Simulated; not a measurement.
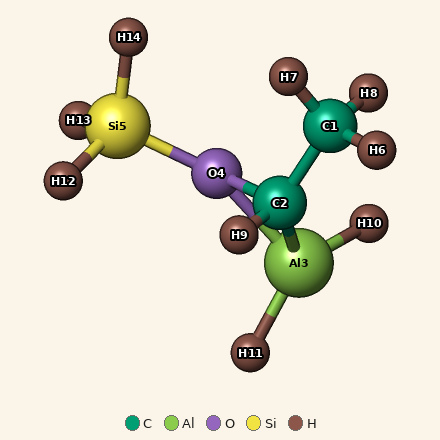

The system is C2H9AlOSi; the picture shows the reference structure. 
- First axis: dihedral C2–O4–Si5–H12. Second axis: dihedral H6–C1–C2–Al3.
- Nothing is relaxed (all other coordinates rigid).
- The scan uses a 7 × 7 grid.
- Points are written as (first, second).
- All energies are given in cm⁻¹ relative to the lowest grid point.
- Computed with an electronic-structure code, RKS B3LYP-D4/def2-SVP.

Its coordinates:

```xyz
14

C    -1.4032    1.0021    0.6422
C    -0.1034    0.2821    0.8955
Al    1.7128    0.9636    0.5486
O     0.5082   -0.2179   -0.4320
Si    0.0675   -1.6078   -1.2931
H    -1.7778    1.3894    1.6046
H    -2.1923    0.3519    0.2217
H    -1.2720    1.8636   -0.0313
H    -0.2280   -0.6061    1.5355
H     1.8654    2.3634   -0.1803
H     2.9541    0.1598    1.1227
H     0.1143   -2.7835   -0.3794
H     1.0528   -1.7426   -2.3961
H    -1.3111   -1.4473   -1.8295
```

Range: dihedral C2–O4–Si5–H12 from −143 to 37°; dihedral H6–C1–C2–Al3 from −192 to −12°.

What landscape does the calculation give?

The lowest grid point is at (−53°, −102°). The energy also falls towards the edge at (37°, −102°) (211 cm⁻¹ above the lowest) and (−143°, −102°) (225 cm⁻¹ above the lowest), where a further well may lie outside the range. The highest grid point, (−113°, −162°), lies 1710 cm⁻¹ above the lowest.

```tsv
dihedral H6–C1–C2–Al3 ↓, dihedral C2–O4–Si5–H12 →	−143	−113	−83	−53	−23	7	37
−12	1086	1140	927	813	982	1124	1008
−42	1587	1685	1443	1292	1497	1677	1525
−72	849	954	758	600	762	949	842
−102	225	292	127	0	127	281	211
−132	884	940	730	615	782	926	812
−162	1613	1710	1475	1325	1522	1702	1558
−192	1079	1183	999	840	990	1176	1083
```

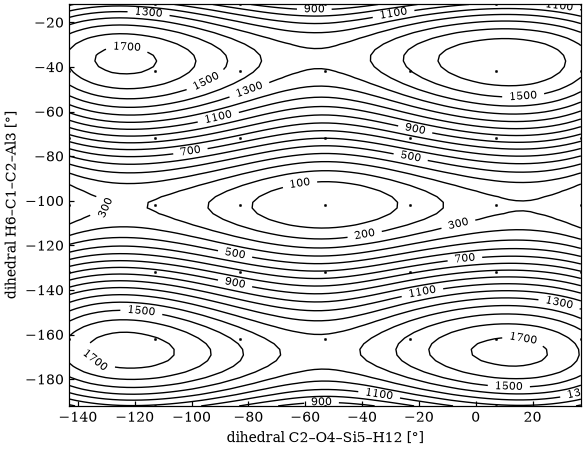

The picture shows contour lines labelled in cm⁻¹, dots at the grid points. Between grid points the surface is interpolated.

Time for the 49 points that were run: 13 min on 1 thread of Intel(R) Xeon(R) Processor @ 2.70GHz, with other jobs on the host.
